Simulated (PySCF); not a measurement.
**C$_{4}$H$_{9}$FSi: geometry relaxation**

The run: geometry relaxation of C$_{4}$H$_{9}$FSi. Method and program: B3LYP-D3(BJ)/def2-SVP geometry optimisation from the GFN2-xTB point and Hessian, gas phase (PySCF 2.14.0).

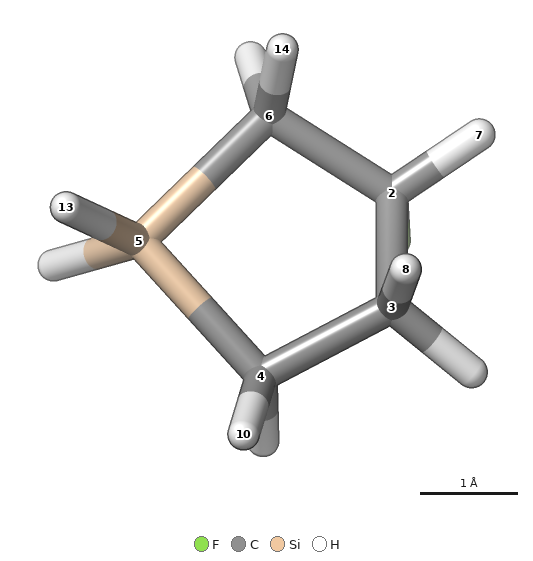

**Figure 1.** The structure as given in the input (stick view, seen at a tilt; atoms are numbered from 1 in the order of the input).

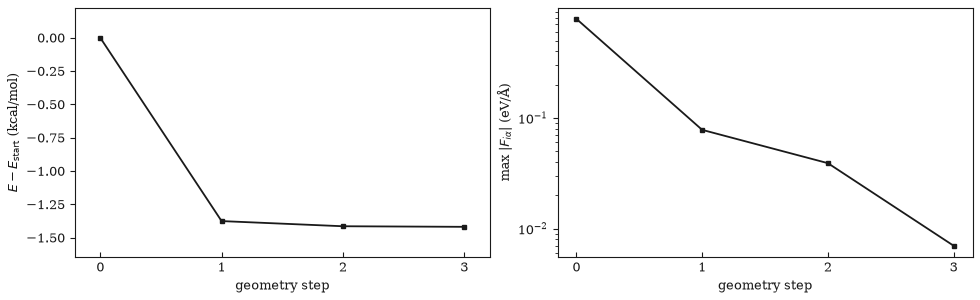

**Figure 2.** Progress of the relaxation, step by step (steps are counted from 0).

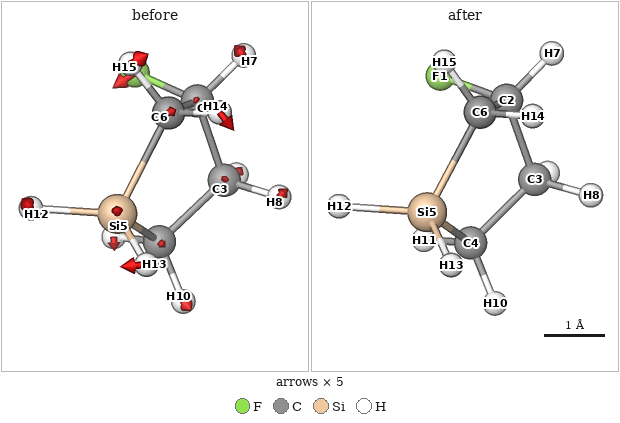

**Figure 3.** Before (left) and after (right) the relaxation, at one scale (ball-and-stick view, seen at a tilt). The red arrows give the displacements, magnified 5 times. The energy falls by 1.42 kcal/mol in 3 geometry steps. Largest force component: 0.79 eV/Å at the start, 0.007 eV/Å at the end. The largest moves after the best rigid fit, 0.098 Å, are those of F1 and H15. By element the largest moves are F 0.098 Å, H 0.097 Å, Si 0.038 Å, C 0.033 Å. Among the contacts that change: Si5–H12 1.462 → 1.490 Å, Si5–H13 1.466 → 1.493 Å, C3–C4 1.532 → 1.547 Å, F1–C2 1.387 → 1.400 Å. Among the angles that change: H12–Si5–H13 111.4° → 108.3°. (Atoms are counted from 1 in the order of the input.)

These pictures come from the run below.

The input:
```
{"job": {"xc": "B3LYP", "basis": "def2-SVP", "kind": "refine"}, "charge": 0, "multiplicity": 1}
F      0.837848    -1.819054    -0.596042
C      0.363465    -1.118199     0.503321
C     -1.077324    -0.700559     0.230415
C     -1.069823     0.374868    -0.860147
Si     0.501886     1.403399    -0.528837
C      1.218695     0.128322     0.699377
H      0.436719    -1.820325     1.344695
H     -1.490120    -0.299059     1.157322
H     -1.671621    -1.567944    -0.063011
H     -1.997892     0.942648    -0.845360
H     -1.006452    -0.105696    -1.836410
H      1.335885     1.588250    -1.715386
H      0.226645     2.680966     0.135796
H      1.122585     0.460430     1.731877
H      2.265303    -0.118760     0.534897
```

The first line tells a small driver script what to run in PySCF; the rest is the geometry in Å.

Command:
```bash
OMP_NUM_THREADS=1 python <driver script> task.json out
```

The program's output:
```
step      E/eV     max force
  0    -14883.04175   0.9089
  1    -14883.10139   0.0851
  2    -14883.10307   0.0399
  3    -14883.10326   0.0079
```

Trajectory as extended XYZ (Å, eV, eV/Å), 4 frames, from step=0 to step=3:
```
15
Properties=species:S:1:pos:R:3:forces:R:3 step=0 energy=-14883.04175
F     0.8378   -1.8191   -0.5960    0.1080  -0.0660  -0.4960
C     0.3635   -1.1182    0.5033   -0.1290  -0.1210   0.1980
C    -1.0773   -0.7006    0.2304    0.3990  -0.0290  -0.1170
C    -1.0698    0.3749   -0.8601   -0.0060   0.1780   0.0200
Si    0.5019    1.4034   -0.5288   -0.2980  -0.7850   0.3480
C     1.2187    0.1283    0.6994   -0.0200  -0.0200  -0.2300
H     0.4367   -1.8203    1.3447   -0.0310  -0.0160   0.2740
H    -1.4901   -0.2991    1.1573   -0.1940   0.0930   0.3630
H    -1.6716   -1.5679   -0.0630   -0.2130  -0.2890   0.0170
H    -1.9979    0.9426   -0.8454   -0.3290   0.3050  -0.0730
H    -1.0065   -0.1057   -1.8364    0.0970  -0.0970  -0.3890
H     1.3359    1.5883   -1.7154    0.2820   0.1770  -0.4140
H     0.2266    2.6810    0.1358   -0.0520   0.4900   0.1210
H     1.1226    0.4604    1.7319   -0.0470   0.2630   0.4010
H     2.2653   -0.1188    0.5349    0.4330  -0.0840  -0.0250
15
Properties=species:S:1:pos:R:3:forces:R:3 step=1 energy=-14883.10139
F     0.8487   -1.7534   -0.6707   -0.0130   0.0430   0.0600
C     0.3733   -1.1285    0.4913    0.0080  -0.0210  -0.0340
C    -1.0750   -0.7131    0.2390   -0.0260  -0.0780   0.0220
C    -1.0922    0.3764   -0.8529   -0.0060   0.0290  -0.0470
Si    0.5072    1.3674   -0.5323   -0.0200   0.0650   0.0240
C     1.2194    0.1245    0.7310    0.0640  -0.0210   0.0280
H     0.4590   -1.8656    1.3079    0.0020  -0.0110   0.0040
H    -1.4852   -0.3190    1.1842   -0.0060  -0.0070   0.0240
H    -1.6792   -1.5920   -0.0359   -0.0120  -0.0160   0.0070
H    -2.0151    0.9719   -0.8273   -0.0200   0.0510   0.0070
H    -1.0371   -0.0916   -1.8472    0.0270   0.0010  -0.0300
H     1.3507    1.5572   -1.7424    0.0290  -0.0380  -0.0550
H     0.2716    2.7180    0.0621   -0.0160  -0.0290   0.0340
H     1.0605    0.4857    1.7615   -0.0100   0.0140  -0.0360
H     2.2891   -0.1085    0.6242    0.0000   0.0180  -0.0100
15
Properties=species:S:1:pos:R:3:forces:R:3 step=2 energy=-14883.10307
F     0.8588   -1.7483   -0.6654   -0.0020   0.0010   0.0060
C     0.3757   -1.1264    0.4929    0.0080  -0.0060  -0.0010
C    -1.0755   -0.7199    0.2343   -0.0150   0.0090   0.0290
C    -1.0974    0.3834   -0.8495   -0.0100   0.0010  -0.0160
Si    0.5098    1.3660   -0.5360    0.0050  -0.0090   0.0000
C     1.2208    0.1281    0.7334   -0.0050   0.0030   0.0270
H     0.4597   -1.8630    1.3110    0.0020  -0.0020  -0.0090
H    -1.4950   -0.3393    1.1825    0.0090  -0.0070  -0.0170
H    -1.6705   -1.6027   -0.0504    0.0040   0.0010  -0.0010
H    -2.0156    0.9891   -0.8093    0.0250  -0.0140   0.0020
H    -1.0497   -0.0727   -1.8513    0.0020   0.0120   0.0180
H     1.3498    1.5241   -1.7580   -0.0120   0.0180   0.0210
H     0.2800    2.7140    0.0660    0.0090  -0.0040  -0.0200
H     1.0527    0.4986    1.7596    0.0030  -0.0080  -0.0390
H     2.2922   -0.1015    0.6327   -0.0220   0.0070  -0.0010
15
Properties=species:S:1:pos:R:3:forces:R:3 step=3 energy=-14883.10326
F     0.8556   -1.7513   -0.6640    0.0020  -0.0030  -0.0070
C     0.3746   -1.1277    0.4937    0.0000   0.0030   0.0020
C    -1.0764   -0.7193    0.2361    0.0030   0.0040   0.0000
C    -1.0956    0.3815   -0.8504   -0.0010   0.0010   0.0020
Si    0.5091    1.3664   -0.5348    0.0000  -0.0030   0.0000
C     1.2206    0.1264    0.7318   -0.0050   0.0020   0.0000
H     0.4590   -1.8638    1.3120    0.0010   0.0000  -0.0010
H    -1.4942   -0.3359    1.1831    0.0000   0.0000   0.0000
H    -1.6730   -1.6015   -0.0469    0.0010   0.0000   0.0000
H    -2.0135    0.9866   -0.8142    0.0010  -0.0020   0.0000
H    -1.0439   -0.0764   -1.8505   -0.0010   0.0000   0.0000
H     1.3492    1.5360   -1.7540   -0.0020  -0.0010   0.0010
H     0.2780    2.7139    0.0661   -0.0010   0.0000   0.0010
H     1.0556    0.4976    1.7569   -0.0020   0.0010   0.0010
H     2.2909   -0.1031    0.6276    0.0040   0.0000   0.0020
```

Results in brief:

```csv
quantity,value
outcome,converged
total energy,−546.943961 hartree
hardware,"1 CPU thread, shared host"
wall time,55 s
peak memory,0.58 GiB
```

Hardware: one thread of Intel Xeon Platinum 8259CL. The machine was shared with other jobs.
